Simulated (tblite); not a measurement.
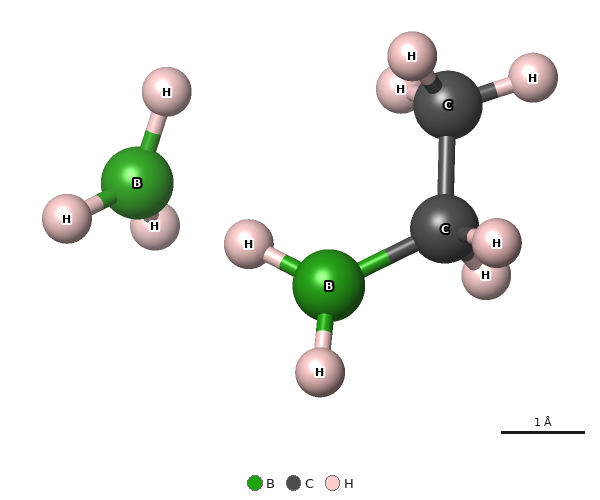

*The structure (ball-and-stick view, seen at a tilt).*

Run report: C₂H₁₀B₂, relaxed scan

System: C₂H₁₀B₂ (diborane mono Et).
Method: GFN2-xTB relaxed scan under a harmonic restraint, gas phase (tblite 0.8.0).

## Input
```
{"job": {"xc": "GFN2-xTB", "basis": "xTB", "coordinate": [["d", [4, 0], 1], ["d", [6, 0], -1]], "kind": "drive"}, "charge": 0, "multiplicity": 1}
B     -0.061790     1.141939    -0.541087
C     -1.371997     0.292884    -0.528877
C     -1.439870    -0.907311     0.417893
H     -0.044456     2.201291    -1.036150
H      2.698349    -0.625383    -0.626539
B      2.446122    -0.125185     0.401349
H      1.932209    -0.766550     1.231663
H      3.012621     0.849758     0.710190
H      0.949059     0.697534    -0.105697
H     -1.461768    -0.076485    -1.560130
H     -2.263266     0.910287    -0.383736
H     -1.416835    -0.572697     1.452250
H     -2.359223    -1.469641     0.263230
H     -0.597363    -1.575323     0.260613
```

The first line tells a small driver script what to run in tblite; the rest is the geometry in Å.

Run on 1 CPU thread, shared host.

Launch command:
```bash
OMP_NUM_THREADS=1 python <driver script> task.json out
```

## What the program printed
```
point  coordinate     E/eV
  0     -0.156     -321.33580
  1     -0.312     -321.33185
  2     -0.466     -321.32239
  3     -0.628     -321.32294
  4     -0.815     -321.47756
  5     -0.967     -321.57446
  6     -1.115     -321.65036
  7     -1.257     -321.69123
```

## Results in brief

```tsv
quantity	value
outcome	converged
wall time	0.72 s
peak memory	0.18 GiB
```

Hardware: one thread of Arm Neoverse V2. The machine was shared with other jobs.
